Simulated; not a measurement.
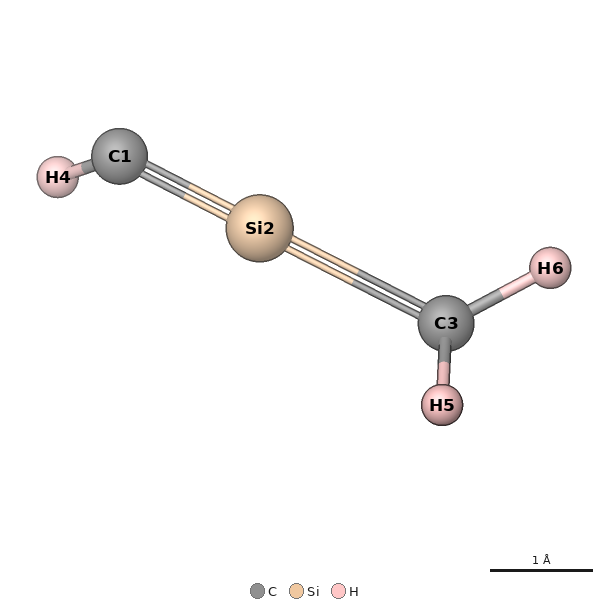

The picture comes from a calculation with the program.

Orthographic view. Depth is shown by fading: the farther an atom, the more it takes the colour of the background. The species has charge −1 and is a spin singlet. Geometry: atoms displaced at random (about 0.1 Å) from a stationary point of GFN2-xTB.

Write a MOL file (V2000) with the atoms in numerical order, bonds sorted by atom number with the orders drawn, and coordinates in the frame of the picture: x right, y up, z towards the viewer, origin at the mean position.

```
C2H3Si
                    3D

  6  5  0  0  0  0  0  0  0  0999 V2000
   -1.9100    1.0200   -0.1600 C   0  0  0  0  0  0  0  0  0  0  0  0
   -0.5200    0.3100   -0.0000 Si  0  0  0  0  0  4  0  0  0  0  0  0
    1.3200   -0.6300    0.0700 C   0  0  0  0  0  0  0  0  0  0  0  0
   -2.5200    0.8200   -0.9200 H   0  0  0  0  0  0  0  0  0  0  0  0
    1.2800   -1.4400    0.9900 H   0  0  0  0  0  0  0  0  0  0  0  0
    2.3500   -0.0800    0.0200 H   0  0  0  0  0  0  0  0  0  0  0  0
  1  2  2  0
  1  4  1  0
  2  3  2  0
  3  5  1  0
  3  6  1  0
M  CHG  1   1  -1
M  END
```

Run time: the CCSD(T)/def2-TZVPPD run behind this (6 atoms in its input) took 52 s on 4 threads (processor not recorded). The program was a development build.
